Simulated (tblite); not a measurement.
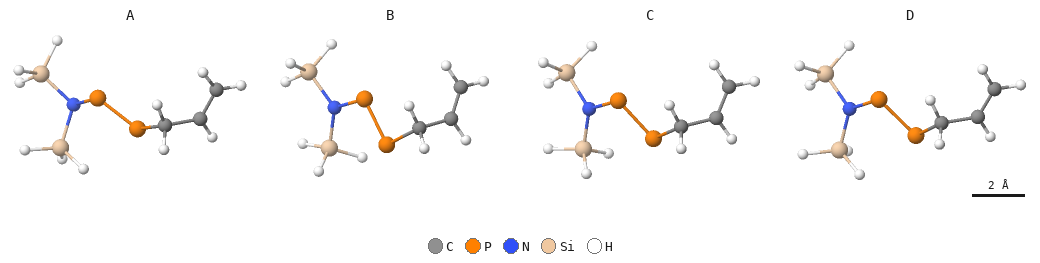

4 geometries from one relaxation of C$_{3}$H$_{11}$NP$_{2}$Si$_{2}$, in shuffled order. Style: ball-and-stick. Shown at a tilt.

All numbers below come from tblite, GFN2-xTB geometry optimisation, gas phase. 

### Put them in the order of the run, from the start to the converged end.

A, D, C, B. They are steps 0, 37, 82, 147, at +1.406 eV, +0.113 eV, +0.042 eV relative to the last. After 147 geometry steps the energy has fallen by 1.406 eV. The largest moves after the best rigid fit, 1.74 Å, are those of H atoms. By element the largest moves are H 1.74 Å, C 0.95 Å, P 0.83 Å, N 0.62 Å, Si 0.57 Å. Among the contacts that change: P–Si 3.625 → 3.210 Å, N–P 1.793 → 1.695 Å, P–P 1.996 → 2.033 Å, C–C 1.357 → 1.321 Å. Bond angles that change, for instance: C–P–P 122.6° → 96.4°, P–N–Si 108.0° → 122.9°, P–P–N 117.8° → 104.9°. Among other motions, groups turn about C–P by about 30°.

Run time: the GFN2-xTB geometry optimisation behind this (19 atoms in its input) took 1.7 s (wall time) on one thread of Arm Neoverse V1, with a peak memory of 0.18 GiB. The host was shared, so the time is rough.
